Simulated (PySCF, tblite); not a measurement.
**C6H9AlN2S: geometry, infrared bands and NMR shifts**

Aim: predict the infrared bands and NMR shifts of C6H9AlN2S (`c1cs[c]([Al]2[NH]CC[NH]2)c1`).

The runs use tblite 0.8.0 and PySCF 2.14.0, with density-fitted response routines of our own; the level of theory stands in each step. All values are computed, except where a source is named. Atoms are numbered from 0 throughout.

## Step 1: The starting structure

19 atoms, charge 0, multiplicity 1; geometry from: force field or distance geometry start.

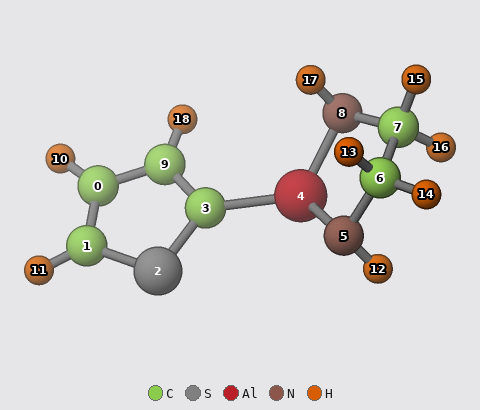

As it starts; carbon green, sulfur grey, aluminium red, nitrogen brown, hydrogen orange, atoms numbered.

## Step 2: Optimising the geometry with GFN2-xTB

What the job is given:

```
{"job": {"kind": "relax", "xc": "GFN2-xTB", "basis": "xTB"}, "charge": 0, "multiplicity": 1}
C      3.633300    -0.438500     0.588100
C      3.820400     0.927800     0.380200
S      2.398700     1.580300    -0.177800
C      1.504000     0.163300    -0.190100
Al    -0.374500    -0.016400    -0.717200
N     -1.565200     1.420500    -0.707700
C     -2.690300     0.787300    -0.018200
C     -2.760900    -0.747900    -0.273300
N     -1.455000    -1.414500    -0.142400
C      2.326100    -0.865500     0.275100
H      4.392400    -1.102000     0.954200
H      4.742300     1.457500     0.573900
H     -1.838700     1.583000    -1.691500
H     -2.586600     0.960100     1.077300
H     -3.647100     1.269500    -0.331800
H     -3.495000    -1.210400     0.442000
H     -3.159600    -0.926400    -1.300800
H     -1.260800    -1.529100     0.876700
H      2.006600    -1.889200     0.375700
```

Command:

```
OMP_NUM_THREADS=1 python probes_run.py task.json out
```

One launch serves the whole session: the jobs run in the order shown.

The log of the run:

```text
step      E/eV     max force
  0    -749.76768    2.974
  1    -750.00680    0.951
  2    -750.07793    0.795
  3    -750.12981    0.651
  4    -750.17778    0.694
  5    -750.20920    0.442
  6    -750.22844    0.448
  7    -750.24804    0.416
  8    -750.27349    0.512
  9    -750.29800    0.448
 10    -750.31928    0.341
 11    -750.33739    0.290
 12    -750.35153    0.325
 13    -750.36488    0.327
 14    -750.38001    0.267
 15    -750.39397    0.234
 16    -750.39879    0.579
 17    -750.40535    0.395
 18    -750.41084    0.216
 19    -750.41726    0.247
 20    -750.42521    0.416
 21    -750.43367    0.378
 22    -750.44470    0.477
 23    -750.45417    0.316
 24    -750.46013    0.563
 25    -750.46959    0.217
 26    -750.47845    0.179
 27    -750.48788    0.145
 28    -750.49238    0.171
 29    -750.49847    0.171
 30    -750.50518    0.146
 31    -750.50965    0.218
 32    -750.51223    0.163
 33    -750.51545    0.155
 34    -750.52047    0.134
 35    -750.52640    0.153
 36    -750.53086    0.149
 37    -750.53629    0.178
 38    -750.54175    0.185
 39    -750.54769    0.169
 40    -750.55150    0.174
 41    -750.55450    0.189
 42    -750.55725    0.133
 43    -750.56057    0.137
 44    -750.56216    0.114
 45    -750.56334    0.080
 46    -750.56403    0.056
 47    -750.56445    0.055
 48    -750.56478    0.057
 49    -750.56516    0.051
 50    -750.56560    0.044
 51    -750.56610    0.051
 52    -750.56663    0.055
 53    -750.56715    0.052
 54    -750.56767    0.053
 55    -750.56823    0.059
 56    -750.56882    0.071
 57    -750.56952    0.088
 58    -750.57044    0.078
 59    -750.57163    0.153
 60    -750.57283    0.087
 61    -750.57382    0.075
 62    -750.57442    0.063
 63    -750.57522    0.060
 64    -750.57618    0.072
 65    -750.57727    0.070
 66    -750.57831    0.074
 67    -750.57948    0.090
 68    -750.58083    0.109
 69    -750.58226    0.102
 70    -750.58356    0.093
 71    -750.58475    0.085
 72    -750.58597    0.102
 73    -750.58705    0.107
 74    -750.58777    0.108
 75    -750.58832    0.053
 76    -750.58847    0.091
 77    -750.58888    0.036
 78    -750.58912    0.030
 79    -750.58934    0.025
 80    -750.58946    0.028
 81    -750.58958    0.030
 82    -750.58975    0.033
 83    -750.58995    0.032
 84    -750.59014    0.033
 85    -750.59032    0.034
 86    -750.59055    0.035
 87    -750.59084    0.038
 88    -750.59115    0.036
 89    -750.59137    0.032
 90    -750.59149    0.030
 91    -750.59157    0.026
 92    -750.59168    0.023
 93    -750.59183    0.026
 94    -750.59199    0.025
 95    -750.59215    0.023
 96    -750.59228    0.024
 97    -750.59241    0.029
 98    -750.59252    0.026
 99    -750.59260    0.017
100    -750.59265    0.013
101    -750.59269    0.014
102    -750.59272    0.014
103    -750.59277    0.018
104    -750.59283    0.016
105    -750.59288    0.016
106    -750.59293    0.016
107    -750.59296    0.016
108    -750.59299    0.014
109    -750.59302    0.012
110    -750.59304    0.009
```

The steps of the relaxation: (not every step is listed)

```
step  energy from step 0 (eV)  largest force (eV/Å)
   0                   0.0000                2.9742
   1                  -0.2391                0.9514
   2                  -0.3102                0.7947
   3                  -0.3621                0.6512
   4                  -0.4101                0.6936
   5                  -0.4415                0.4420
   6                  -0.4608                0.4479
   7                  -0.4804                0.4160
   8                  -0.5058                0.5115
  17                  -0.6377                0.3951
  26                  -0.7108                0.1785
  35                  -0.7587                0.1527
  44                  -0.7945                0.1142
  53                  -0.7995                0.0525
  62                  -0.8067                0.0631
  71                  -0.8171                0.0851
  80                  -0.8218                0.0283
  89                  -0.8237                0.0317
  98                  -0.8248                0.0256
 105                  -0.8252                0.0163
 106                  -0.8252                0.0157
 107                  -0.8253                0.0158
 108                  -0.8253                0.0139
 109                  -0.8253                0.0117
 110                  -0.8254                0.0092
```

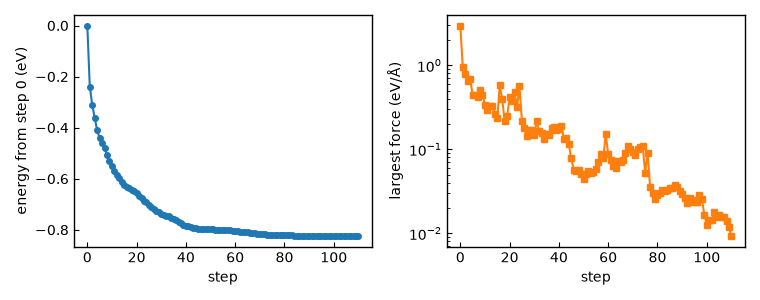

Energy and largest force along the relaxation.

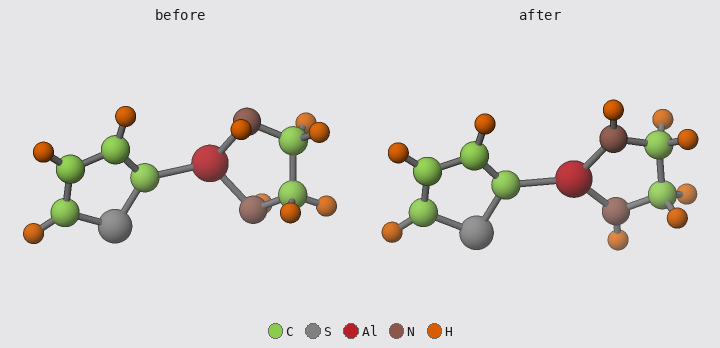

The geometry before (left) and after (right).

Distances of close pairs at the start and the end, largest changes first:

```
  bond  before (Å)  after (Å)  change (Å)
Al4–N5       1.866      1.776      -0.090
Al4–N8       1.858      1.776      -0.082
 S2–C3       1.676      1.741      +0.065
 C1–S2       1.661      1.717      +0.056
 C0–C1       1.395      1.359      -0.036
N8–H17       1.044      1.009      -0.035
C7–H15       1.124      1.097      -0.028
 C3–C9       1.397      1.372      -0.025
```

The next job starts from the end point, and lists it.

## Step 3: Vibrational analysis with GFN2-xTB

What the job is given:

```
{"job": {"kind": "ir", "xc": "GFN2-xTB", "basis": "xTB"}, "charge": 0, "multiplicity": 1}
C      3.799002    -0.457847     0.444080
C      3.950458     0.863799     0.166158
S      2.447273     1.635838    -0.137707
C      1.571858     0.151336     0.111512
Al    -0.371723     0.102944    -0.045281
N     -1.555361     1.302708    -0.605542
C     -2.887533     0.766781    -0.318155
C     -2.827525    -0.770623    -0.213887
N     -1.534927    -1.186430     0.327711
C      2.448115    -0.860265     0.412454
H      4.619296    -1.119711     0.661410
H      4.856650     1.434926     0.123248
H     -1.594507     2.266775    -0.903246
H     -3.272176     1.169059     0.628242
H     -3.596823     1.038773    -1.108551
H     -3.649042    -1.113797     0.426492
H     -2.985655    -1.197943    -1.213458
H     -1.547938    -2.148196     0.631776
H      2.120756    -1.868875     0.605281
```

The log of the run:

```text
mode    cm-1     km/mol
  1      29.6      0.21
  2      37.8      0.25
  3      53.0      0.13
  4     105.9      0.52
  5     146.7      2.72
  6     156.9      7.73
  7     224.8      2.54
  8     261.8     32.08
  9     372.7     14.12
 10     405.0    140.58
 11     414.7      0.06
 12     441.7    113.60
 13     531.4      0.42
 14     536.8      1.08
 15     611.7      1.21
 16     726.3     10.53
 17     742.7     14.23
 18     777.3     71.39
 19     792.2     95.17
 20     809.9      4.06
 21     844.0     13.22
 22     847.6      0.17
 23     867.3     15.20
 24     906.6      2.21
 25     946.2     76.65
 26    1053.6      2.31
 27    1058.2     23.57
 28    1071.0      1.66
 29    1086.8      2.59
 30    1109.4    204.51
 31    1152.8      2.58
 32    1169.9      9.24
 33    1201.7      1.12
 34    1218.3      9.69
 35    1248.9     27.70
 36    1315.8      5.58
 37    1343.1      6.58
 38    1366.5      0.05
 39    1414.5     24.45
 40    1490.8      0.55
 41    1501.6     11.59
 42    1519.2     16.38
 43    2847.3     12.46
 44    2866.4    136.17
 45    2901.0     43.74
 46    2910.1    191.01
 47    3094.3     16.86
 48    3117.4     36.54
 49    3159.4     12.98
 50    3427.1      0.58
 51    3438.7      1.09
```

Which atoms move in the most intense modes:

```
cm⁻¹  km/mol                               atoms
 405   140.6                  H12 63 %, H17 19 %
 442   113.6          Al4 37 %, N8 20 %, N5 19 %
 777    71.4          Al4 30 %, N8 24 %, N5 15 %
 792    95.2          Al4 37 %, N5 24 %, N8 16 %
 946    76.7          C3 57 %, Al4 12 %, C9 11 %
1109   204.5  C7 21 %, C6 20 %, N8 16 %, N5 16 %
2866   136.2                  H13 60 %, H16 23 %
2910   191.0        H14 61 %, H15 18 %, H13 12 %
```

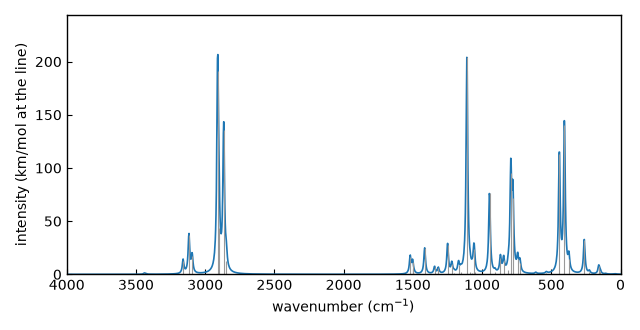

The infrared spectrum from these modes, unscaled. Lines are broadened to a width of 14 cm⁻¹ (Lorentzian).

## Step 4: NMR shieldings: PBE0/pcSseg-1

The job, as its differences from that of step 3:

```diff
@@ -1,2 +1,2 @@
-{"job": {"kind": "ir", "xc": "GFN2-xTB", "basis": "xTB"}, "charge": 0, "multiplicity": 1}
+{"job": {"kind": "nmr", "xc": "PBE0", "basis": "pcSseg-1"}, "charge": 0, "multiplicity": 1}
 C      3.799002    -0.457847     0.444080
```

Level: GIAO PBE0/pcSseg-1 NMR shielding, non-relativistic, gas phase.

The log of the run:

```text
coarse grid: 17472 points
cycle   1  E = -983.3458434964  dE =  1.594e+00  |g| = 6.493e-01  |ddm| = 4.309e+00
cycle   2  E = -983.2409950047  dE =  1.048e-01  |g| = 9.377e-01  |ddm| = 1.287e+00
cycle   3  E = -983.4447871267  dE = -2.038e-01  |g| = 8.134e-02  |ddm| = 8.242e-01
cycle   4  E = -983.4459701972  dE = -1.183e-03  |g| = 4.958e-02  |ddm| = 1.402e-01
cycle   5  E = -983.4465958417  dE = -6.256e-04  |g| = 1.350e-02  |ddm| = 5.841e-02
cycle   6  E = -983.4466368212  dE = -4.098e-05  |g| = 4.228e-03  |ddm| = 1.413e-02
cycle   7  E = -983.4466410290  dE = -4.208e-06  |g| = 1.042e-03  |ddm| = 4.861e-03
final grid: 161216 points
cycle   8  E = -983.5042270019  dE = -2.702e-05  |g| = 1.184e-02  |ddm| = 3.306e-02
cycle   9  E = -983.5041831754  dE =  4.383e-05  |g| = 1.738e-02  |ddm| = 2.768e-02
cycle  10  E = -983.5042620036  dE = -7.883e-05  |g| = 1.890e-03  |ddm| = 1.892e-02
cycle  11  E = -983.5042630103  dE = -1.007e-06  |g| = 4.245e-04  |ddm| = 2.451e-03
cycle  12  E = -983.5042630514  dE = -4.115e-08  |g| = 1.133e-04  |ddm| = 4.222e-04
cycle  13  E = -983.5042630539  dE = -2.531e-09  |g| = 4.804e-05  |ddm| = 1.284e-04
cycle  14  E = -983.5042630544  dE = -4.943e-10  |g| = 1.875e-05  |ddm| = 5.299e-05
converged SCF energy = -983.5042630544

GIAO shielding tensors (ppm)
atom      isotropic    diamagn.    paramagn.     s11        s22        s33       span
  0 C       55.224     255.755    -200.531    -28.365     41.157    152.881    181.246
  1 C       43.649     265.856    -222.208    -47.074     32.348    145.672    192.746
  2 S      230.069    1057.589    -827.520     62.860    241.867    385.482    322.622
  3 C       46.906     257.787    -210.881    -28.524      9.849    159.393    187.917
  4 Al     406.354     800.341    -393.987    352.003    397.916    469.144    117.142
  5 N      236.879     322.893     -86.014    211.984    231.893    266.759     54.775
  6 C      137.890     238.677    -100.787    122.675    131.694    159.301     36.625
  7 C      138.034     238.759    -100.725    122.802    132.093    159.209     36.407
  8 N      238.444     323.055     -84.611    213.573    233.138    268.622     55.048
  9 C       42.650     249.604    -206.953    -52.018     34.776    145.192    197.210
 10 H       24.220      29.448      -5.228     21.032     24.799     26.829      5.797
 11 H       24.026      30.218      -6.192     21.253     23.250     27.575      6.322
 12 H       30.647      32.904      -2.256     21.849     28.618     41.476     19.627
 13 H       27.959      27.257       0.702     22.024     26.551     35.302     13.278
 14 H       28.378      26.196       2.182     23.717     26.818     34.599     10.882
 15 H       28.362      26.347       2.015     23.700     26.805     34.579     10.879
 16 H       27.941      27.491       0.450     22.035     26.537     35.252     13.217
 17 H       30.703      33.667      -2.964     21.937     28.379     41.793     19.857
 18 H       23.997      32.694      -8.697     19.994     23.665     28.331      8.336
```

Wall time 63 s (1 thread of Intel Xeon Platinum 8259CL at 2.50GHz, shared host); peak memory 1.1 GiB.

Shifts follow as δ = σ(reference) − σ, with reference shieldings (ppm) from runs at the same level and on the same kind of geometry: ¹H TMS 31.72, ¹³C TMS 186.9, ¹⁵N NH3 267.7, ³³S CS2 504, ²⁷Al AlH4- 490.0. The references are single molecules in the gas phase, so shifts against H2O, NH3, PH3, H3PO4 or CFCl3 are not on the usual liquid scales and can be off by tens of ppm. Shifts against hydride references such as AlH4− lie on their own scale. Atoms listed in one row are averaged.

```
             atoms                                                   environment  σ (ppm)  δ (ppm)
                C9                                                   aromatic CH     42.7    144.3
                C1                           aromatic CH next to the ring sulfur     43.6    143.3
                C3           substituted aromatic carbon next to the ring sulfur     46.9    140.0
                C0                                                   aromatic CH     55.2    131.7
            C6, C7                                           sp3 CH2 bonded to N    138.0     49.0
               H18                                    hydrogen on an aromatic CH    24.00     7.72
               H11            hydrogen on an aromatic CH next to the ring sulfur    24.03     7.69
               H10                                    hydrogen on an aromatic CH    24.22     7.50
H13, H14, H15, H16                            hydrogen on an sp3 CH2 bonded to N    28.16     3.56
          H12, H17  hydrogen on a nitrogen bonded to C, Al, in a 5-membered ring    30.68     1.04
                S2                                          aromatic ring sulfur      230      274
               Al4              aluminium bonded to C, 2 N, in a 5-membered ring    406.4     83.6
            N5, N8             nitrogen bonded to C, Al, H, in a 5-membered ring    237.7     30.1
```

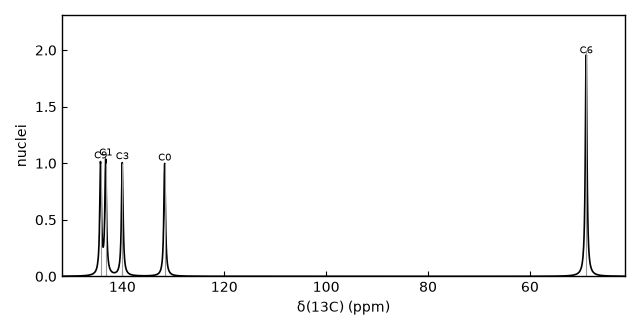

¹³C lines at the computed shifts, without couplings. Lines are broadened to a width of 0.38 ppm (Lorentzian).

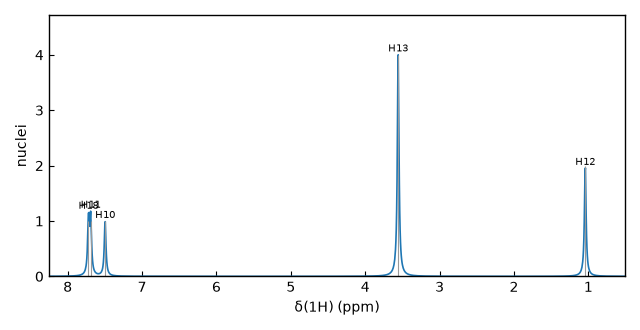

¹H lines at the computed shifts, without couplings. Lines are broadened to a width of 0.03 ppm (Lorentzian).

The run also stored atomic charges by several schemes (e):

```
 atoms  Mulliken    IAO  Hirshfeld  ESP fit
    C0     -0.05  -0.19      -0.07    -0.28
    C1     -0.27  -0.31      -0.08    -0.14
    S2      0.25   0.35       0.10     0.02
    C3     -0.60  -0.50      -0.19    -0.36
   Al4      1.14   1.02       0.52     0.90
N5, N8     -0.74  -0.71      -0.32    -0.81
C6, C7     -0.02  -0.14      -0.03     0.12
    C9     -0.04  -0.16      -0.07     0.00
```

Hirshfeld charges:

C0 -0.07; C1 -0.08; S2 0.10; C3 -0.19; Al4 0.52; N5 -0.32; C6 -0.03; C7 -0.03; N8 -0.32; C9 -0.07; H10 0.06; H11 0.05; H12 0.11; H13 0.02; H14 0.04; H15 0.04; H16 0.02; H17 0.11; H18 0.05

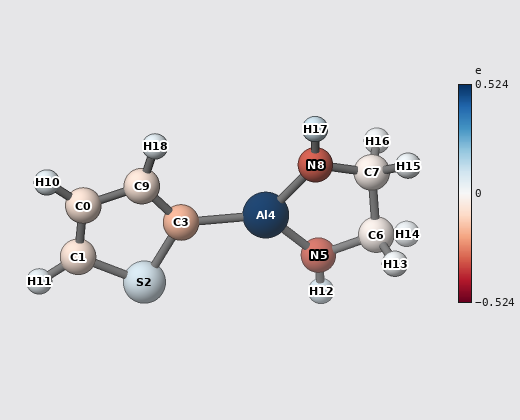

Hirshfeld charges, as colours on the atoms.

Mayer bond orders: C0–C1 1.56, C1–S2 1.19, S2–C3 1.16, C3–Al4 0.80, Al4–N5 0.96, N5–C6 0.95, C6–C7 1.04, C7–N8 0.95, C3–C9 1.56, C9–C0 1.29, N8–Al4 0.96.

Ring of atoms C0, C1, S2, C3, C9: NICS(0) -13.2, NICS(1) -12.2, NICS(1)zz -30.0 ppm (means of both faces).

Ring of atoms Al4, N5, C6, C7, N8: NICS(0) -5.5, NICS(1) -1.3, NICS(1)zz 0.5 ppm (means of both faces).

## Step 5: Outcome

```
                                                               quantity                                 value
                              strongest single infrared mode (GFN2-xTB)                 1109 cm⁻¹, 205 km/mol
                                           zero-point energy (GFN2-xTB)                         88.2 kcal/mol
¹³C shifts against TMS (PBE0/pcSseg-1, means over atoms taken as alike)  144.3, 143.3, 140.0, 131.7, 49.0 ppm
 ¹H shifts against TMS (PBE0/pcSseg-1, means over atoms taken as alike)      7.72, 7.69, 7.50, 3.56, 1.04 ppm
                                 ³³S shifts against CS2 (PBE0/pcSseg-1)                               274 ppm
                              ²⁷Al shifts against AlH4- (PBE0/pcSseg-1)                              83.6 ppm
¹⁵N shifts against NH3 (PBE0/pcSseg-1, means over atoms taken as alike)                              30.1 ppm
```

What this shows: Over 110 steps the energy fell by 0.825 eV; of the close pairs, Al4–N5 changed most, 1.866 to 1.776 Å. All 51 modes are real, so the xTB geometry is a minimum. The strongest single mode, at 1109 cm⁻¹, is spread over several atoms, C7, C6, N8, N5 among them. Unscaled tight-binding wavenumbers are off by several per cent, some by more. Its intensities can rank the bands wrongly. At PBE0/pcSseg-1: Shielding is most anisotropic at S2 (span 323 ppm, paramagnetic term -828 ppm). NICS(1)zz of -30 ppm above the planar ring from C0 marks a diatropic (aromatic) ring current.
